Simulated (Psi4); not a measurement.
Run report: C2H2F2, property calculation

The run: property calculation of C2H2F2. Method and program: PBE0/def2-TZVPP, RKS, dispersion D4 (Psi4 1.11).

The geometry was optimised with PBE0/def2-TZVP.

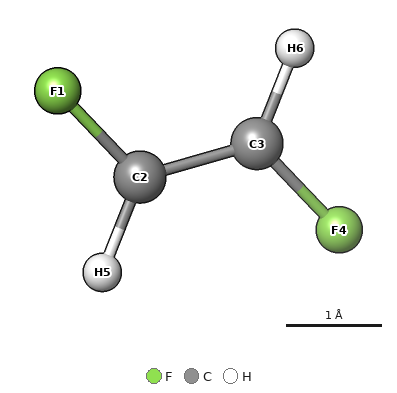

Figure 1. The structure as given in the input (ball-and-stick view, seen at a tilt; atoms are numbered from 1 in the order of the input).

**Input (input.dat)**
```
memory 3300 MB

molecule geom {
  0 1
  F     -1.016480     0.003640    -1.437940
  C      0.070080     0.021730    -0.663160
  C     -0.045440    -0.035610     0.649740
  F      1.040840    -0.018700     1.424780
  H      1.007490     0.084540    -1.201240
  H     -0.983110    -0.098900     1.187330
  symmetry c1
}

set globals {
  reference            rks
  scf_type             df
  dft_radial_points    99
  dft_spherical_points 590
}

energy_value, wavefunction = energy("pbe0-d4/def2-TZVPP", return_wfn=True)
oeprop(wavefunction, "DIPOLE", "MULLIKEN_CHARGES", "LOWDIN_CHARGES", "WIBERG_LOWDIN_INDICES", title="PBE0-D4")
print_variables()
```

Launch command:
```bash
psi4 -n 2 input.dat output.dat
```

**Log**
```
Psi4 1.11 release

   => Loading Basis Set <=

    Name: DEF2-TZVPP
    Role: ORBITAL
    Keyword: BASIS

   => PBE0-D4(BJ,EEQ)ATM: Empirical Dispersion <=

        a1 =       0.400856
        a2 =       5.029288
       alp =      16.000000
        s6 =       1.000000
        s8 =       1.200655
        s9 =       1.000000
        ga =       3.000000
        gc =       2.000000
        wf =       6.000000

         ---------------------------------------------------------
                                   SCF
                              RKS Reference
                        2 Threads,   3147 MiB Core
         ---------------------------------------------------------

  ==> Geometry <==

    Molecular point group: c1
    Full point group: C1

    Geometry (in Angstrom), charge = 0, multiplicity = 1:

       Center              X                  Y                   Z               Mass
    ------------   -----------------  -----------------  -----------------  -----------------
         F           -1.028712804668     0.010937772112    -1.431299451335    18.998403162730
         C            0.057847195332     0.029027772112    -0.656519451335    12.000000000000
         C           -0.057672804668    -0.028312227888     0.656380548665    12.000000000000
         F            1.028607195332    -0.011402227888     1.431420548665    18.998403162730
         H            0.995257195332     0.091837772112    -1.194599451335     1.007825032230
         H           -0.995342804668    -0.091602227888     1.193970548665     1.007825032230

  Running in c1 symmetry.

  Rotational constants: A =      1.94043  B =      0.13518  C =      0.12638 [cm^-1]
  Rotational constants: A =  58172.51954  B =   4052.71379  C =   3788.76184 [MHz]
  Nuclear repulsion =  111.547691544948194

  Charge       = 0
  Multiplicity = 1
  Electrons    = 32
  Nalpha       = 16
  Nbeta        = 16

  ==> Algorithm <==

  SCF Algorithm Type is DF.
  DIIS enabled.
  MOM disabled.
  Fractional occupation disabled.
  Guess Type is SAD.
  Energy threshold   = 1.00e-06
  Density threshold  = 1.00e-06
  Integral threshold = 1.00e-12

  ==> Primary Basis <==

  Basis Set: DEF2-TZVPP
    Blend: DEF2-TZVPP
    Number of shells: 56
    Number of basis functions: 152
    Number of Cartesian functions: 174
    Spherical Harmonics?: true
    Max angular momentum: 3

  ==> DFT Potential <==

   => LibXC <=

    Version 7.1.2

   => Composite Functional: PBE0-D4BJEEQATM <=

    PBE0-d4bjeeqatm Hyb-GGA Exchange-Correlation Functional

    Deriv               =              1
    GGA                 =           TRUE
    Meta                =          FALSE

    Exchange Hybrid     =           TRUE
    MP2 Hybrid          =          FALSE

   => Exchange Functionals <=

    0.7500   Perdew, Burke & Ernzerhof

   => Exact (HF) Exchange <=

    0.2500               HF

   => Correlation Functionals <=

    1.0000   Perdew, Burke & Ernzerhof

   => LibXC Density Thresholds  <==

    XC_HYB_GGA_XC_PBEH:  1.00E-15

   => Molecular Quadrature <=

    Radial Scheme          =       TREUTLER
    Pruning Scheme         =           NONE
    Nuclear Scheme         =       TREUTLER

    Blocking Scheme        =         OCTREE
    BS radius alpha        =              1
    Pruning alpha          =              1
    Radial Points          =             99
    Spherical Points       =            590
    Total Points           =         336207
    Total Blocks           =           2466
    Max Points             =            256
    Max Functions          =            148
    Weights Tolerance      =       1.00E-15

   => Loading Basis Set <=

    Name: (DEF2-TZVPP AUX)
    Role: JKFIT
    Keyword: DF_BASIS_SCF

  ==> Integral Setup <==

  DFHelper Memory: AOs need 0.062 GiB; user supplied 1.167 GiB.
  SCF_SUBTYPE=INCORE selected. In-core MEM_DF algorithm will be used.
  Using in-core AOs.

  ==> MemDFJK: Density-Fitted J/K Matrices <==

    J tasked:                   Yes
    K tasked:                   Yes
    wK tasked:                   No
    Memory [MiB]:              1194
    Algorithm:                 Core
    Schwarz Cutoff:           1E-12
    Mask sparsity (%):       3.4886
    Fitting Condition:        1E-10

   => Auxiliary Basis Set <=

  Basis Set: (DEF2-TZVPP AUX)
    Blend: DEF2-UNIVERSAL-JKFIT
    Number of shells: 112
    Number of basis functions: 340
    Number of Cartesian functions: 404
    Spherical Harmonics?: true
    Max angular momentum: 4

  Cached 100.0% of DFT collocation blocks in 1.139 [GiB].

  Minimum eigenvalue in the overlap matrix is 1.4803816699E-04.
  Reciprocal condition number of the overlap matrix is 2.1586580086E-05.
    Using symmetric orthogonalization.

  ==> Pre-Iterations <==

  SCF Guess: Superposition of Atomic Densities via on-the-fly atomic UHF (no occupation information).

   -------------------------
    Irrep   Nso     Nmo
   -------------------------
     A        152     152
   -------------------------
    Total     152     152
   -------------------------

  ==> Iterations <==

                           Total Energy        Delta E     RMS |[F,P]|

   @DF-RKS iter SAD:  -276.44499139504524   -2.76445e+02   0.00000e+00
   @DF-RKS iter   1:  -276.77750123744073   -3.32510e-01   3.27074e-03 DIIS/ADIIS
   @DF-RKS iter   2:  -276.80938489752174   -3.18837e-02   2.68245e-03 DIIS/ADIIS
   @DF-RKS iter   3:  -276.88875764675618   -7.93727e-02   4.00874e-04 DIIS/ADIIS
   @DF-RKS iter   4:  -276.88969064527043   -9.32999e-04   1.87730e-04 DIIS/ADIIS
   @DF-RKS iter   5:  -276.88991773599957   -2.27091e-04   2.24636e-05 DIIS
   @DF-RKS iter   6:  -276.88992113002149   -3.39402e-06   1.34390e-06 DIIS
   @DF-RKS iter   7:  -276.88992114979027   -1.97688e-08   2.54020e-07 DIIS
  Energy and wave function converged.

  ==> Post-Iterations <==

   Electrons on quadrature grid:
      Ntotal   =   31.9999999433 ; deviation = -5.666e-08

    Orbital Energies [Eh]
    ---------------------

    Doubly Occupied:

       1A    -24.795585     2A    -24.795547     3A    -10.313521
       4A    -10.312490     5A     -1.276828     6A     -1.272605
       7A     -0.808596     8A     -0.653561     9A     -0.581052
      10A     -0.568167    11A     -0.509721    12A     -0.508782
      13A     -0.482782    14A     -0.437096    15A     -0.394971
      16A     -0.277793

    Virtual:

      17A      0.009959    18A      0.055544    19A      0.087424
      20A      0.097566    21A      0.133827    22A      0.209422
      23A      0.225685    24A      0.238032    25A      0.287635
      26A      0.296283    27A      0.319933    28A      0.342905
      29A      0.370782    30A      0.418816    31A      0.488916
      32A      0.518452    33A      0.525436    34A      0.544692
      35A      0.612405    36A      0.649766    37A      0.651121
      38A      0.710461    39A      0.722388    40A      0.739088
      41A      0.757521    42A      0.855391    43A      0.876215
      44A      0.938297    45A      0.965773    46A      0.973670
      47A      0.997866    48A      1.029465    49A      1.075885
      50A      1.099186    51A      1.204493    52A      1.227088
      53A      1.376006    54A      1.377462    55A      1.392561
      56A      1.398243    57A      1.460793    58A      1.556152
      59A      1.587906    60A      1.665226    61A      1.829503
      62A      1.882840    63A      1.961601    64A      1.970608
      65A      2.112419    66A      2.120739    67A      2.141076
      68A      2.226718    69A      2.259542    70A      2.314285
      71A      2.355302    72A      2.445468    73A      2.496953
      74A      2.501079    75A      2.569449    76A      2.643545
      77A      2.756470    78A      2.786694    79A      2.791149
      80A      2.852205    81A      2.873344    82A      2.902438
      83A      2.907812    84A      2.977640    85A      3.024999
      86A      3.074796    87A      3.090889    88A      3.131773
      89A      3.188321    90A      3.258122    91A      3.297770
      92A      3.319432    93A      3.320570    94A      3.321025
      95A      3.347409    96A      3.517189    97A      3.519378
      98A      3.658380    99A      3.670834   100A      3.697879
     101A      3.754856   102A      3.798417   103A      3.827748
     104A      3.923618   105A      3.923883   106A      3.936769
     107A      4.049321   108A      4.058364   109A      4.098051
     110A      4.307848   111A      4.361259   112A      4.417232
     113A      4.498012   114A      4.522313   115A      4.768185
     116A      4.775983   117A      4.833672   118A      4.850542
     119A      5.102309   120A      5.196656   121A      5.240348
     122A      5.434698   123A      5.493396   124A      5.756022
     125A      6.874519   126A      6.874917   127A      6.880023
     128A      6.882633   129A      6.990849   130A      6.990918
     131A      7.055471   132A      7.071435   133A      7.244880
     134A      7.293645   135A      7.321361   136A      7.368522
     137A      7.595254   138A      7.876799   139A      8.347352
     140A      8.366505   141A      8.446214   142A      8.521682
     143A      8.766421   144A      8.778613   145A      8.933987
     146A      8.954454   147A      9.001963   148A      9.062934
     149A     22.726160   150A     23.429770   151A     57.238910
     152A     57.314495

    Final Occupation by Irrep:
              A
    DOCC [    16 ]
    NA   [    16 ]
    NB   [    16 ]

  @DF-RKS Final Energy:  -276.88992114979027

   => Energetics <=

    Nuclear Repulsion Energy =            111.5476915449481936
    One-Electron Energy =                -603.4682942587763819
    Two-Electron Energy =                 239.4712895374230754
    DFT Exchange-Correlation Energy =     -24.4385872721492348
    Empirical Dispersion Energy =          -0.0020207012359117
    VV10 Nonlocal Energy =                  0.0000000000000000
    Total Energy =                       -276.8899211497902684

Computation Completed

Properties will be evaluated at   0.000000,   0.000000,   0.000000 [a0]

Properties computed using the SCF density matrix

 Multipole Moments:

 ------------------------------------------------------------------------------------
     Multipole            Electronic (a.u.)      Nuclear  (a.u.)        Total (a.u.)
 ------------------------------------------------------------------------------------

 L = 1.  Multiply by 2.5417464519 to convert [e a0] to [Debye]
 Dipole X            :          0.0002098            0.0000194            0.0002292
 Dipole Y            :         -0.0005908            0.0006590            0.0000682
 Dipole Z            :          0.0006846           -0.0007038           -0.0000192
 Magnitude           :                                                    0.0002399

 ------------------------------------------------------------------------------------

	total time  =         11 seconds =       0.18 minutes

Properties will be evaluated at   0.000000,   0.000000,   0.000000 [a0]

Properties computed using the PBE0-D4 density matrix

 Multipole Moments:

 ------------------------------------------------------------------------------------
     Multipole            Electronic (a.u.)      Nuclear  (a.u.)        Total (a.u.)
 ------------------------------------------------------------------------------------

 L = 1.  Multiply by 2.5417464519 to convert [e a0] to [Debye]
 Dipole X            :          0.0002098            0.0000194            0.0002292
 Dipole Y            :         -0.0005908            0.0006590            0.0000682
 Dipole Z            :          0.0006846           -0.0007038           -0.0000192
 Magnitude           :                                                    0.0002399

 ------------------------------------------------------------------------------------
  Mulliken Charges: (a.u.)
   Center  Symbol    Alpha    Beta     Spin     Total
       1     F     4.59038  4.59038  0.00000 -0.18077
       2     C     2.95951  2.95951  0.00000  0.08098
       3     C     2.95949  2.95949  0.00000  0.08102
       4     F     4.59036  4.59036  0.00000 -0.18072
       5     H     0.45012  0.45012  0.00000  0.09975
       6     H     0.45013  0.45013  0.00000  0.09973

   Total alpha = 16.00000, Total beta = 16.00000, Total charge = -0.00000

  Lowdin Charges: (a.u.)
   Center  Symbol    Alpha    Beta     Spin     Total
       1     F     4.40602  4.40602  0.00000  0.18796
       2     C     3.09464  3.09464  0.00000 -0.18928
       3     C     3.09470  3.09470  0.00000 -0.18939
       4     F     4.40596  4.40596  0.00000  0.18808
       5     H     0.49935  0.49935  0.00000  0.00131
       6     H     0.49934  0.49934  0.00000  0.00132

  Total alpha = 16.00000, Total beta = 16.00000, Total charge = -0.00000

  Wiberg Bond Indices using Orthogonal Lowdin Orbitals:

  Irrep: 1 Size: 6 x 6

                 1                   2                   3                   4                   5

    1     0.00000000000000     1.73395229932597     0.18498332491935     0.01955823787216     0.07748912085097
    2     1.73395229932597     0.00000000000000     2.00088493784728     0.18494282301010     0.96102905511334
    3     0.18498332491935     2.00088493784728     0.00000000000000     1.73422037665053     0.18116884452771
    4     0.01955823787216     0.18494282301010     1.73422037665053     0.00000000000000     0.01104187785299
    5     0.07748912085097     0.96102905511334     0.18116884452771     0.01104187785299     0.00000000000000
    6     0.01105329748289     0.18122272367917     0.96098042471400     0.07748323026098     0.01472564780945

                 6

    1     0.01105329748289
    2     0.18122272367917
    3     0.96098042471400
    4     0.07748323026098
    5     0.01472564780945
    6     0.00000000000000

  Atomic Valences:

 #  #
 Irrep: 1
      1:    2.027036280451332
      2:    5.062031838975854
      3:    5.062237908658865
      4:    2.027246545646763
      5:    1.245454546154472
      6:    1.245465323946493

  Variable Map:
  ----------------------------------------------------------------------------
  "CURRENT ENERGY"                                  =>    -276.889921149790
  "CURRENT REFERENCE ENERGY"                        =>    -276.889921149790
  "DD SOLVATION ENERGY"                             =>       0.000000000000
  "DFT FUNCTIONAL TOTAL ENERGY"                     =>    -276.887900448554
  "DFT TOTAL ENERGY"                                =>    -276.889921149790
  "DFT VV10 ENERGY"                                 =>       0.000000000000
  "DFT XC ENERGY"                                   =>     -24.438587272149
  "DISPERSION CORRECTION ENERGY"                    =>      -0.002020701236
  "GRID ELECTRONS ALPHA"                            =>      15.999999971669
  "GRID ELECTRONS BETA"                             =>      15.999999971669
  "GRID ELECTRONS TOTAL"                            =>      31.999999943339
  "NUCLEAR REPULSION ENERGY"                        =>     111.547691544948
  "ONE-ELECTRON ENERGY"                             =>    -603.468294258776
  "PBE0-D4(BJ,EEQ)ATM DISPERSION CORRECTION ENERGY" =>      -0.002020701236
  "PCM POLARIZATION ENERGY"                         =>       0.000000000000
  "PE ENERGY"                                       =>       0.000000000000
  "SCF ITERATION ENERGY"                            =>    -276.889921149790
  "SCF ITERATIONS"                                  =>       7.000000000000
  "SCF TOTAL ENERGY"                                =>    -276.889921149790
  "TWO-ELECTRON ENERGY"                             =>     239.471289537423
  "XC GRID RADIAL POINTS"                           =>      99.000000000000
  "XC GRID SPHERICAL POINTS"                        =>     590.000000000000
  "XC GRID TOTAL POINTS"                            =>  336207.000000000000

  Array Variable Map:
  ----------------------------------------------------------------------------
  "CURRENT DIPOLE"                                  =>       0.000229190956 ... -0.000019212565 1 by 3
  "PBE0-D4 DIPOLE"                                  =>       0.000229190956 ... -0.000019212565 1 by 3
  "SCF DIPOLE"                                      =>       0.000229190956 ... -0.000019212565 1 by 3
  "SCF TOTAL ENERGIES"                              =>    -276.444991395045 ... -276.889921149790 1 by 8

    Psi4 run time: 0:00:10.34
```

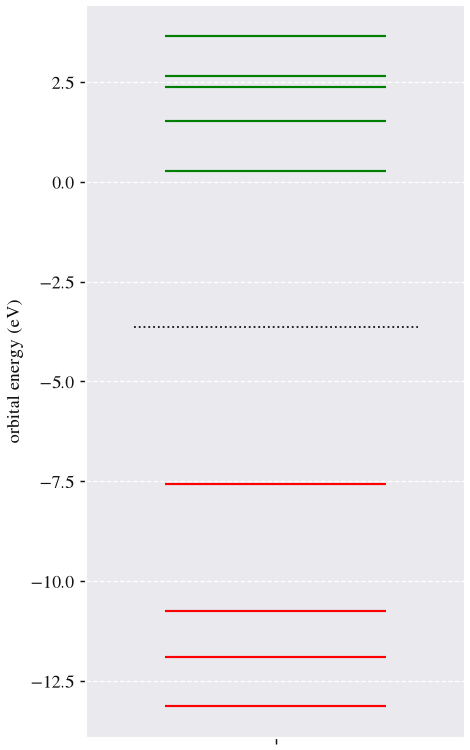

Figure 2. Orbital energies near the frontier; the dotted line parts filled from empty levels, and levels within 0.02 eV of each other stand side by side. Highest filled −7.56 eV, lowest empty 0.27 eV, 7.83 eV apart.

**Results in brief**

```tsv
quantity	value
outcome	converged
total energy	−276.889921 hartree
dispersion energy	−0.002021 hartree
basis functions	152
HOMO	−7.56 eV
LUMO	0.27 eV
dipole moment	0.00 D
hardware	2 threads of Intel Xeon @ 2.50GHz (Skylake/Cascade Lake), 176 GiB of memory available, shared host
wall time	12 s (CPU time 32 s)
peak memory	1.5 GiB
```
